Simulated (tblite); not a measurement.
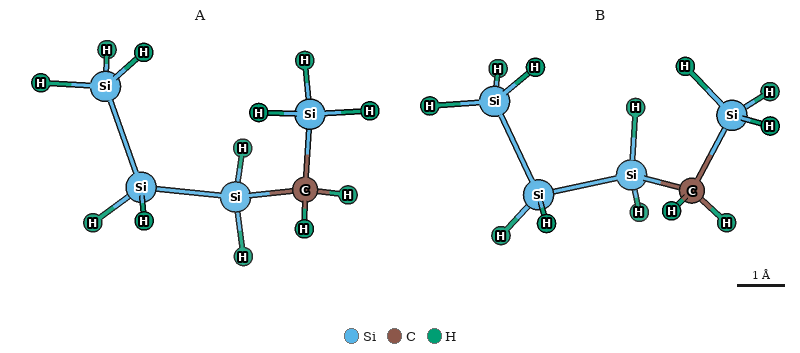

Two geometries of CH$_{12}$Si$_{4}$, drawn at one scale. One is the start of a relaxation, the other its converged end. A ball-and-stick model, seen at a tilt.

Theory: GFN2-xTB geometry optimisation, gas phase in tblite 0.8.0. 

> Which of the two is the end point?

Structure A is the relaxed one. Over 158 geometry steps the energy falls by 48.5 kJ/mol. An H atom moves most after the best rigid fit: 1.62 Å. By element the largest moves are H 1.62 Å, Si 0.55 Å, C 0.37 Å. Near-neighbour distances that change, for instance: Si–Si 2.233 → 2.314 Å, C–Si 1.833 → 1.906 Å, C–H 1.115 → 1.091 Å, H–Si 1.489 → 1.466 Å. Bond angles that change, for instance: Si–Si–Si 105.5° → 116.4°, H–Si–H 110.7° → 102.5°, H–Si–H 113.1° → 106.1°. Groups turn about C–Si by about 55°, Si–Si by about 30°. Cost: 5.4 s on 1 thread of Intel(R) Xeon(R) Processor @ 2.50GHz, with other jobs on the host.
